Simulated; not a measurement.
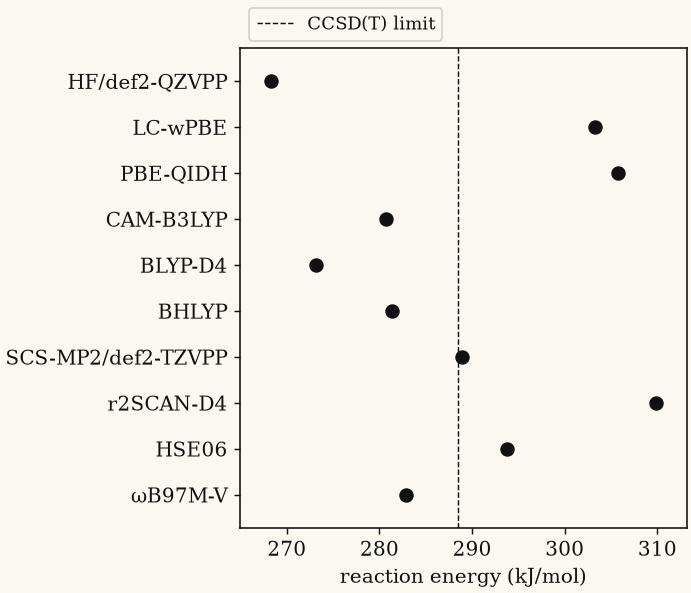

Electronic reaction energy of CH₅FSSi (FCS[SiH3]) → CH₃FS (FCS) + SiH₂ ([SiH2]) [singlet] (SMILES in brackets) at several levels (functionals in def2-TZVPP unless a basis is named), isolated molecules at PBE0-D4 triple-zeta geometries, minima by their frequencies, no zero-point or thermal terms. The line is frozen-core CCSD(T) at the basis limit (MP2 extrapolated from triple and quadruple zeta, plus CCSD(T) less MP2 in a smaller set). PBE-QIDH holds a correlation term that converges slowly with the basis, so part of the distance to the limit is basis error. No dispersion term is added to LC-wPBE, PBE-QIDH, CAM-B3LYP, BHLYP and HSE06. The distance of SCS-MP2/def2-TZVPP to the limit includes basis error. The limit lies 9.2 kJ/mol from CCSD(T)/def2-TZVPP, so the line itself is uncertain by a part of that.

Question: What range do the values span, the line included?

Answer: From 268.3 kJ/mol (HF/def2-QZVPP) to 309.8 kJ/mol (r2SCAN-D4).

Question: What do zero-point energy and temperature add?

Answer: Zero-point change −15.4 kJ/mol; at 298.15 K and 1 bar the CCSD(T) limit plus thermal terms gives an enthalpy of reaction of 277.2 and a free energy of 233.0 kJ/mol (harmonic PBE0-D4 modes, ideal gas).

Caveats: one conformer of each flexible molecule.
